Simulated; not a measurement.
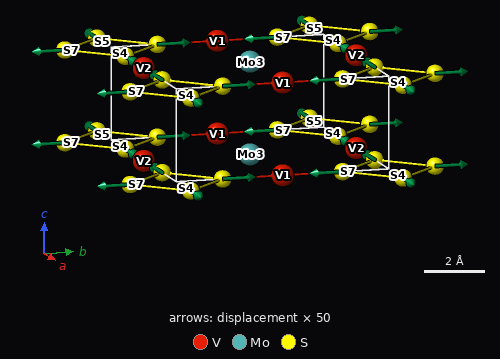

This is a relaxation of crystalline V₂MoS₄ (a generated structure, set up in P4/mmm) (coarse preliminary run). The starting structure is drawn; green arrows show the displacements (the part carried along by the change of the cell is left out), magnified 50 times.

A ball-and-stick model of the cell of the calculation, seen slightly off an axis.

Theory: DFT PBE, scalar-relativistic, plane waves, PAW. Set-up: plane-wave cutoff 420 eV; k-point mesh 2 × 2 × 6; occupations gaussian; smearing width 0.1 eV; collinear spin; cell and atoms relaxed; force threshold 0.04 eV/Å; at most 70 steps.

Question: Atoms of which element are displaced furthest, and by how much?

Answer: Sulfur: up to 0.025 Å, against 0.000 Å for molybdenum.

Question: What happened in the run?

Answer: Over 4 accepted moves (6 points after the start) the energy falls by 41.4 meV per cell of the calculation. The largest force component goes from 0.39 to 0.0025 eV/Å. The pressure goes from 0.25 to 0.00 GPa. The line search rejected the trial step at point 4 of the run. The SCF was repeated once at an unchanged geometry on a basis and grid sized afresh for the cell, which shifted the energy by 1.4 meV per cell of the calculation at most. The largest moves relative to the cell, 0.025 Å, are those of S atoms. Mo and V stay in place. The volume changes by +5.6 %, with a = b 7.515 → 7.546 Å (+0.4 %), c 3.198 → 3.349 Å (+4.7 %). Among the contacts that change: S–S 2.312 → 2.356 Å, S–V 2.123 → 2.107 Å. The space group stays P4/mmm (No. 123).

Limits of the set-up: the k-point mesh is coarse for a cell with partly filled bands.

The PBE cell relaxation behind this (7 atoms in its input) needed 2.3 min of wall time on one thread of Intel Xeon at 2.7 GHz, with a peak memory of 0.59 GiB. Launch command: `dft run input.yaml --threads 1 --pin off --max-ram 2560MiB --backend cpu --events-out ev --progress --plain --runs-dir out`. The host was shared, so the time is rough. The program was a development build.
